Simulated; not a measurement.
Single-point calculation of GaN

The run: single-point calculation of GaN (slab, 2 atoms in the cell). Method and program: DFT, PBE, all-electron LAPW, Dirac equation with spin-orbit coupling.

It belongs to a series of runs on one base structure; here: spin-orbit coupling on, LAPW. Figures and captions count atoms from 1; the log counts them from 0 in places.

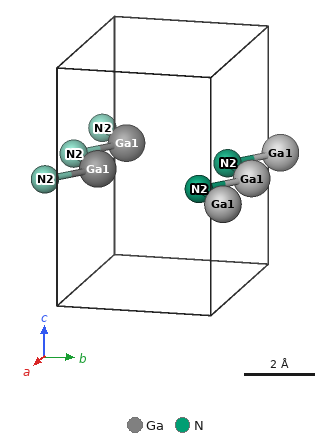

Fig. 1: The structure (ball-and-stick view of the 2 × 1 repeat of the cell, with the vacuum cut short, seen slightly off an axis; neighbours outside the cell are drawn fainter; atoms are numbered from 1 in the order of the input). Near neighbours in the crystal (not all of them lie inside the picture): Ga has 2 N at 1.97 Å; N has 2 Ga at 1.97 Å.

Summary:

| quantity | value |
| --- | --- |
| outcome | converged |
| electrons in bands (core shells apart) | 28 |
| free energy | −54389.4604 eV |
| Fermi energy | −3.460 eV |
| net moment of the cell | 0.00 μB |
| integrated absolute moment | 0.00 μB |
| largest force (length of the vector) | 3.556 eV/Å |
| hardware | 1 thread of Intel Xeon (Granite Rapids), 64 GiB of memory available, shared host |
| wall time | 1.9 min |
| peak memory | 1.4 GiB |

Input:
```yaml
crystal:
  lattice:
    - [3.216265543, 0.0, 0.0]
    - [0.0, 4.548486351, 0.0]
    - [0.0, 0.0, 16.0]
  atoms:
    - { symbol: Ga, position: [0.25, 0.125, 0.5] }
    - { symbol: "N", position: [0.75, 0.875, 0.5] }
kpoints:
  mp_grid: { grid: [8, 6, 1] }
scf:
  occupations: { method: fermi_dirac, width: 0.02 }
hamiltonian:
  xc: pbe
  pseudopotentials: { kind: all_electron, lapw: { basis_error: 0.001 } }
output:
  forces: true
  stress: true
  eigenvalues: true
efield:
  axis: 3
  amplitude: 0
  dipole_correction: true
magnetization:
  noncollinear: true
  spin_orbit: true
```

Run as:
```bash
dft run input.yaml --threads 1 --pin off --max-ram 3584MiB --backend cpu --events-out ev --progress --plain --runs-dir out
```

Output:
```
LAPW: plane waves up to 10.416 Å⁻¹, error target 1.0e-3 eV per atom; Dirac's equation on spinors; N in spheres of 0.866 Å, 7 of its electrons in bands; Ga in spheres of 1.104 Å, 21 of its electrons in bands (how accurate: hamiltonian.pseudopotentials.lapw.basis_error, Limitations)
Engine: dft, x86_64-unknown-linux-gnu
Pseudopotentials: kind: all_electron
Pseudopotential: Ga, LAPW, valence charge 21, lapw/all_electron/dirac/gaussian/Ga, Dirac's equation, gaussian nucleus
Pseudopotential: N, LAPW, valence charge 7, lapw/all_electron/dirac/gaussian/N, Dirac's equation, gaussian nucleus
Functional definition: PBE
  parameter kappa = 0.804
  parameter beta = 0.06672455060314922
  exchange = pbe_x(kappa = kappa, mu = beta*pi^2/3)
  correlation = pbe_c(beta = beta)
non-collinear run that drives no moment, with spin-orbit: no starting moment large enough to seed its density (crystal.atoms[].spin), no starting occupations that ask for one, no magnetisation constraint and no magnetic field, so the semilocal B_xc is pinned to zero
Crystal: 2 atoms, lattice volume = 234.066 Å³
Basis set: ecut = 413.35457443609755 eV, 4473 PW (Γ), exchange–correlation at level 2
Bands: 36, of which v1, the nominal top of the filled ones, is band 28 counted from 1 (27 counted from 0)
Symmetry: 2 space group operations + 2 with time reversal
k-points: 20 of 48 (time reversal used)
Non-local potential: Ga, projectors of the file, none
Non-local potential: N, projectors of the file, none
Initial density: superposition of atomic densities (neutral atoms: chi_scale 0, normalization atom)
Initial wavefunctions: plane waves of lowest kinetic energy (no species holds an atomic orbital)
Functional: x = pbe(κ = 0.804, μ = 0.2195149727645171), c = pbe(β = 0.06672455060314922)
iter 1 solved again at ethr=4.03e-2 eV; its pass at ethr=1.00e-1 eV (dr2=1.13e1 eV) is discarded
SCF iter   1: F=—  HF=-54392.242481 eV  |F-HF|=—  |Δ(HF+E_count)|=         —  Δρ=4.77e-2  dr2=1.13e1  dr2_m=0.00e0 (ungated)  ethr=4.03e-2  |M|=0.00e0 ∫|m|=0.00e0 μB  β_m=0.30  p=0.000 e·Å  D=7.09e-15 V/Å  ΔV_dip=-0.00 eV  dr2_dipole=1.38e-12  V_vac-E_F(+/−)=7.96/7.96 eV  ⟨swp⟩=2.2  Hψ=4587  notcnv=0
efield: sawtooth ramp at fractional position 0.9500 (placed from the atoms, in the widest stretch of the axis that holds none; the zero of the levels goes with the place), width 0.1000; the density the first Hamiltonian is built on has a dipole p = 0.000 e·Å; the dipole correction subtracts the counter field D = 2.39e-14 V/Å, which shifts the + side's vacuum level by -0.00 eV against the − side's; the planar-averaged density in the ramp window peaks in size at 2.7e-6 e/Å³
preconditioner: auto → Resta (q_TF=auto, 1.915 Å⁻¹)  ε∞=1.5  [insulator: Δε(μ)=1.861 eV  Ē_g=14.669 eV  σ=0.020 eV  W_gap=1.00  n_scr=22 (ndim 8)  ℏωp=10.3 eV  f_vac=0.746  D(μ)=0.00/eV (n_scr^D=0)  ε∞_Penn≈1.5  vacuum switching on, ρ_ref=1.6e-2 e/Å³]
spin=Noncollinear: Resta preconditioning applied to the charge; magnetization (m_x, m_y, m_z) channels mix plain (no charge-response kernel on spin).
iter 2 solved again at ethr=1.87e-3 eV; its pass at ethr=4.03e-2 eV (dr2=5.23e-1 eV) is discarded
SCF iter   2: F=—  HF=-54389.666287 eV  |F-HF|=—  |Δ(HF+E_count)|=    2.58e0  Δρ=1.51e-2  dr2=5.27e-1  dr2_m=0.00e0 (ungated)  ethr=1.87e-3  |M|=0.00e0 ∫|m|=0.00e0 μB  β_m=0.62  p=-0.000 e·Å  D=-3.39e-7 V/Å  ΔV_dip=0.00 eV  dr2_dipole=1.20e-13  V_vac-E_F(+/−)=5.23/5.23 eV  ⟨swp⟩=2.5  Hψ=3910  notcnv=0  defer=10
preconditioner: auto → LDOS  [metal: Δε(μ)=0.017 eV  Ē_g=14.525 eV  σ=0.020 eV  W_gap=0.21  n_scr=22 (ndim 8)  ℏωp=10.3 eV  f_vac=0.757  D(μ)=2.21/eV (n_scr^D=6)  β→1.0]
spin=Noncollinear: LDOS preconditioning applied to the charge; magnetization (m_x, m_y, m_z) channels mix plain (no charge-response kernel on spin).
SCF iter   3: F=—  HF=-54389.465063 eV  |F-HF|=—  |Δ(HF+E_count)|=   2.01e-1  Δρ=5.09e-3  dr2=1.02e-1  dr2_m=0.00e0 (ungated)  ethr=1.87e-3  |M|=0.00e0 ∫|m|=0.00e0 μB  β_m=0.81  p=-0.000 e·Å  D=-1.61e-6 V/Å  ΔV_dip=0.00 eV  dr2_dipole=1.08e-11  V_vac-E_F(+/−)=5.61/5.61 eV  ⟨swp⟩=3.2  Hψ=2283  notcnv=0
SCF iter   4: F=—  HF=-54389.465457 eV  |F-HF|=—  |Δ(HF+E_count)|=         —  Δρ=1.61e-3  dr2=5.91e-3  dr2_m=0.00e0 (ungated)  ethr=3.63e-4  |M|=0.00e0 ∫|m|=0.00e0 μB  β_m=0.68  p=-0.000 e·Å  D=-1.06e-6 V/Å  ΔV_dip=0.00 eV  dr2_dipole=1.81e-12  V_vac-E_F(+/−)=5.16/5.16 eV  ⟨swp⟩=3.1  Hψ=2303  notcnv=0
the basis was enlarged: its passes take 1.3 MiB over the memory plan, 1 of 1 planned eigensolver slots
SCF iter   5: F=—  HF=-54389.459434 eV  |F-HF|=—  |Δ(HF+E_count)|=   6.02e-3  Δρ=9.81e-4  dr2=2.93e-3  dr2_m=0.00e0 (ungated)  ethr=2.11e-5  |M|=0.00e0 ∫|m|=0.00e0 μB  β_m=0.71  p=-0.000 e·Å  D=-1.35e-6 V/Å  ΔV_dip=0.00 eV  dr2_dipole=6.11e-12  V_vac-E_F(+/−)=5.16/5.16 eV  ⟨swp⟩=2.6  Hψ=2075  notcnv=0  defer=4
SCF iter   6: F=—  HF=-54389.460266 eV  |F-HF|=—  |Δ(HF+E_count)|=   8.31e-4  Δρ=2.73e-4  dr2=1.77e-4  dr2_m=0.00e0 (ungated)  ethr=1.04e-5  |M|=0.00e0 ∫|m|=0.00e0 μB  β_m=0.68  p=-0.000 e·Å  D=-1.04e-6 V/Å  ΔV_dip=0.00 eV  dr2_dipole=4.12e-12  V_vac-E_F(+/−)=5.18/5.18 eV  ⟨swp⟩=3.1  Hψ=2151  notcnv=0  defer=2
SCF iter   7: F=—  HF=-54389.460368 eV  |F-HF|=—  |Δ(HF+E_count)|=   1.02e-4  Δρ=9.24e-5  dr2=2.98e-5  dr2_m=0.00e0 (ungated)  ethr=6.32e-7  |M|=0.00e0 ∫|m|=0.00e0 μB  β_m=0.83  p=-0.000 e·Å  D=-4.24e-7 V/Å  ΔV_dip=0.00 eV  dr2_dipole=6.40e-13  V_vac-E_F(+/−)=5.17/5.17 eV  ⟨swp⟩=3.2  Hψ=2157  notcnv=0
SCF iter   8: F=—  HF=-54389.460368 eV  |F-HF|=—  |Δ(HF+E_count)|=   6.34e-7  Δρ=1.76e-5  dr2=8.00e-7  dr2_m=0.00e0 (ungated)  ethr=1.06e-7  |M|=0.00e0 ∫|m|=0.00e0 μB  β_m=0.85  p=-0.000 e·Å  D=-1.18e-7 V/Å  ΔV_dip=0.00 eV  dr2_dipole=7.58e-14  V_vac-E_F(+/−)=5.17/5.17 eV  ⟨swp⟩=3.0  Hψ=2101  notcnv=0
SCF iter   9: F=-54389.460369 eV  HF=-54389.460369 eV  |F-HF|=1.20e-7  |Δ(HF+E_count)|=   3.87e-7  Δρ=2.94e-6  dr2=3.28e-8  dr2_m=0.00e0 (ungated)  ethr=2.86e-9  |M|=0.00e0 ∫|m|=0.00e0 μB  p=-0.000 e·Å  D=-1.59e-8 V/Å  ΔV_dip=0.00 eV  dr2_dipole=1.57e-16  V_vac-E_F(+/−)=5.16/5.16 eV  ⟨swp⟩=3.0  Hψ=2023  notcnv=0
SCF 1 converged in 9 iterations: F = -54389.460369 eV  dr2 = 3.28e-8
SCF converged after 9 iterations
Magnetization: |M| = 0.0000 μB,  M = (+0.0000, +0.0000, +0.0000) μB
Absolute magnetization: 0.0000 μB (∫|m|)
  site 0: m = (+0.0000, +0.0000, +0.0000) μB, |m| = 0.0000 μB  (R = 1.10 Å)
  site 1: m = (+0.0000, +0.0000, +0.0000) μB, |m| = 0.0000 μB  (R = 0.87 Å)
Free energy (F): -54389.460369 eV
Harris-Foulkes:  -54389.460369 eV  (|F-HF|=1.20e-7)
Internal energy: -54389.458099 eV  (E = F + TS)
E sigma→0 (E₀):  -54389.459234 eV
Entropy (-TS):   -0.002269 eV (-1.135 meV/atom)
Fermi energy:    -3.460455 eV
Dipole field:    D = -0.000000 V/Å  (p = -0.000000 e·Å, saw-weighted, corrected)
Work function:   Φ+ = 5.1648 eV   Φ− = 5.1648 eV
Levels:          The Fermi level and band energies are counted from a zero that moves with the ramp; work functions are not
--- Per-component energies (eV) ---
  E_band       = -1883.837245
  E_kinetic    = 55426.565499
  E_xc         = -2241.581497
  E_efield     = 0.000000  (sawtooth field / dipole correction)
  E_electrostatic = -107574.442102  (all electrons and nuclei)
  E_smearing   = -0.002269  (= −TS)
  E_closure    = 0.000000  (closes the sum)
  E_atoms      = -54380.897113  (free atoms, spherical and without spin; not in F)
  Σ components = -54389.460369   (vs F -54389.460369, Δ=0.00e0)
  Basis errors (estimates in eV, not in F): energy 5.6e-4 per atom: plane waves 5.2e-4 (3.2e-4 summed), levels above the bands 6.4e-125, relativity 5.7e-8, radial functions 4.5e-5, core shells 1.1e-8; eigenvalues (radial functions only) 5.5e-6; not estimated: angular momenta, meshes, grids; target (lapw.basis_error) 1.0e-3; muffin-tin radii N 0.866 Å, Ga 1.104 Å
--- Forces (eV/Å), atoms counted from 1 ---
  atom   1  Ga    -0.00000000    -3.55583795    -0.00000003
  atom   2  N      0.00000000     3.55585340     0.00000045
  max |Σ_I F_I| component: 1.54e-5 eV/Å
--- Stress (GPa, compression-positive) ---
       -2.381311      -0.000000      -0.000000
       -0.000000      -3.627461      -0.000000
       -0.000000      -0.000000      -0.000136
  P = ⅓ Tr σ = -2.0030 GPa (-20.030 kbar)
--- Band table (eV; the first three rows and the last of 20) ---
  k-point 0: bands = ["-379.6729", "-379.6729", "-146.7681", "-146.7681", "-99.9640", "-99.9640", "-96.4009", "-96.4009", "-96.2729", "-96.2729", "-18.4446", "-18.4446", "-18.1857", "-18.1857", "-17.8698", "-17.8698", "-17.7274", "-17.7274", "-17.6641", "-17.6641", "-16.1623", "-16.1623", "-6.8498", "-6.8498", "-4.9162", "-4.9162", "-4.4122", "-4.4122", "-3.6087", "-3.6087", "0.3237", "0.3237", "1.1605", "1.1605", "2.1880", "2.1880"]
  k-point 1: bands = ["-379.6729", "-379.6729", "-146.7681", "-146.7681", "-99.9640", "-99.9640", "-96.4009", "-96.4009", "-96.2729", "-96.2729", "-18.4421", "-18.4421", "-18.1857", "-18.1857", "-17.8693", "-17.8693", "-17.7271", "-17.7271", "-17.6641", "-17.6641", "-16.1490", "-16.1490", "-7.1398", "-7.1398", "-4.8621", "-4.8621", "-4.3995", "-4.3995", "-3.1542", "-3.1542", "0.2625", "0.2625", "1.3179", "1.3179", "2.2497", "2.2497"]
  k-point 2: bands = ["-379.6729", "-379.6729", "-146.7681", "-146.7681", "-99.9640", "-99.9640", "-96.4009", "-96.4009", "-96.2729", "-96.2729", "-18.4373", "-18.4373", "-18.1857", "-18.1857", "-17.8683", "-17.8683", "-17.7266", "-17.7266", "-17.6642", "-17.6642", "-16.1218", "-16.1218", "-7.5953", "-7.5953", "-4.7468", "-4.7468", "-4.3739", "-4.3739", "-2.2821", "-2.2821", "0.0924", "0.0924", "1.3959", "1.3959", "2.3006", "2.3006"]
  k-point 19: bands = ["-379.6729", "-379.6729", "-146.7681", "-146.7681", "-99.9642", "-99.9642", "-96.4009", "-96.4009", "-96.2733", "-96.2733", "-18.4660", "-18.4660", "-18.1822", "-18.1822", "-17.8298", "-17.8298", "-17.7514", "-17.7514", "-17.5992", "-17.5992", "-15.1224", "-15.1224", "-8.7412", "-8.7412", "-5.4630", "-5.4630", "-3.4684", "-3.4684", "-3.3577", "-3.3577", "0.5784", "0.5784", "2.7885", "2.7885", "4.9455", "4.9455"]
```

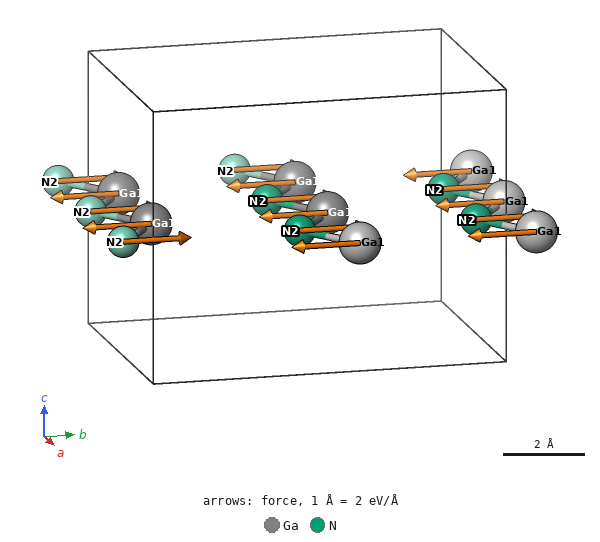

Fig. 2: Forces on the atoms as orange arrows (ball-and-stick view of the 2 × 2 repeat of the cell, with the vacuum cut short, seen slightly off an axis; neighbours outside the cell are drawn fainter; atoms are numbered from 1 in the order of the input). The largest act on N2 (3.56 eV/Å); Ga1 (3.56 eV/Å). The geometry is not a stationary point of this energy.
